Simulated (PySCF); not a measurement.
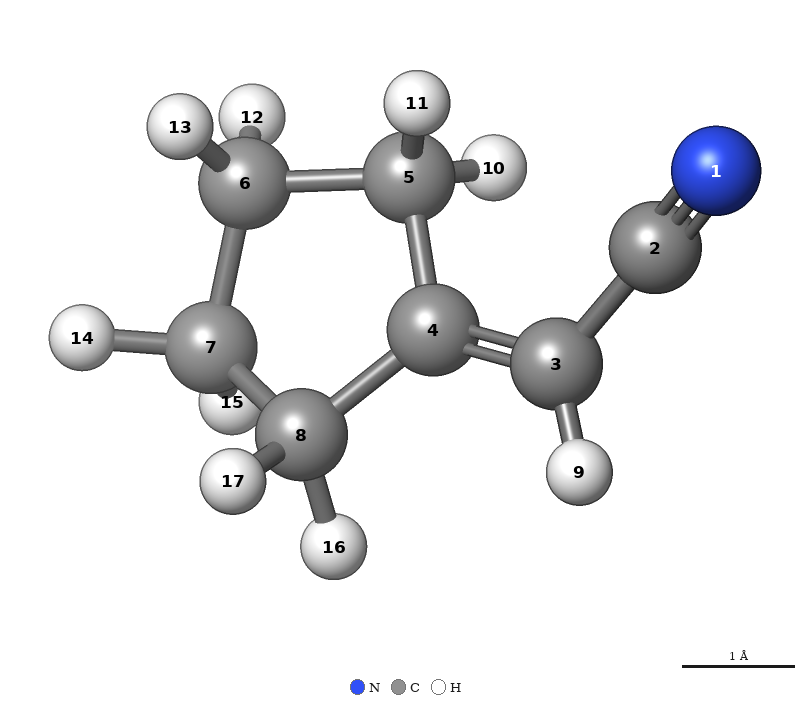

Atoms carry their numbers in the input. Geometry: a frame of a GFN2-xTB molecular-dynamics simulation, not a minimum.

Give these bond angles: C2–C3–H9, C3–C4–C8, C4–C3–H9, C4–C5–C6, C4–C8–C7, C5–C4–C8, C5–C6–C7, C5–C6–H12, C5–C6–H13, C7–C6–H12, C7–C6–H13, C7–C8–H16.

```tsv
angle	degrees
C2–C3–H9	118.4
C3–C4–C8	124.1
C4–C3–H9	121.5
C4–C5–C6	101.5
C4–C8–C7	100.7
C5–C4–C8	114.0
C5–C6–C7	105.0
C5–C6–H12	97.3
C5–C6–H13	108.5
C7–C6–H12	117.0
C7–C6–H13	115.4
C7–C8–H16	112.9
```

The PBE0/pcSseg-1 NMR shielding run behind this (17 atoms in its input) took 84 s on one thread (processor not recorded).
